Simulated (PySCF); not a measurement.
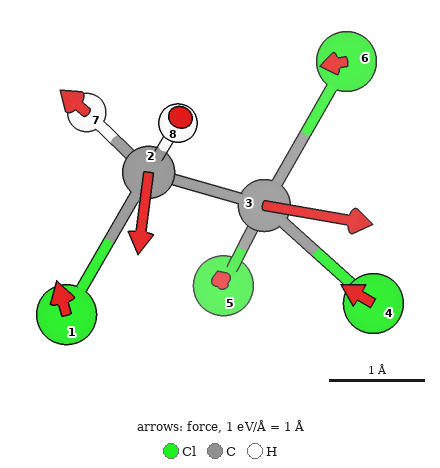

Starting geometry of C2H2Cl4 with the computed forces as red arrows. Style: ball-and-stick. Shown at a tilt.

The start comes from GFN2-xTB. Its atoms were then displaced at random by about 0.01 Å.

Computed with PBE0-D3(BJ)/def2-SVP geometry optimisation, gas phase in PySCF. 

**Is this structure relaxed? If not, where do the atoms go?**

It isn't relaxed: the largest force vector, on C3, is 1.32 eV/Å. The final displacements follow the starting forces only in part (cosine between the two patterns 0.52). The largest move after the best rigid fit is that of Cl1, 0.070 Å. By element the largest moves are Cl 0.070 Å, C 0.040 Å, H 0.026 Å. Near-neighbour distances that change, for instance: C2–C3 1.502 → 1.524 Å, C3–Cl4 1.794 → 1.771 Å, C2–H7 1.085 → 1.098 Å, C3–Cl6 1.795 → 1.783 Å. Bond angles that change, for instance: Cl1–C2–C3 109.2° → 113.1°, C2–C3–Cl6 108.7° → 106.5°, Cl4–C3–Cl6 107.3° → 109.4°. After 6 geometry steps the energy has fallen by 0.052 eV.

Run time: the PBE0-D3(BJ)/def2-SVP geometry optimisation behind this (8 atoms in its input) took 31 s of wall time on one thread of Intel Xeon Platinum 8488C, with a peak memory of 0.47 GiB. The host was shared, so the time is rough.
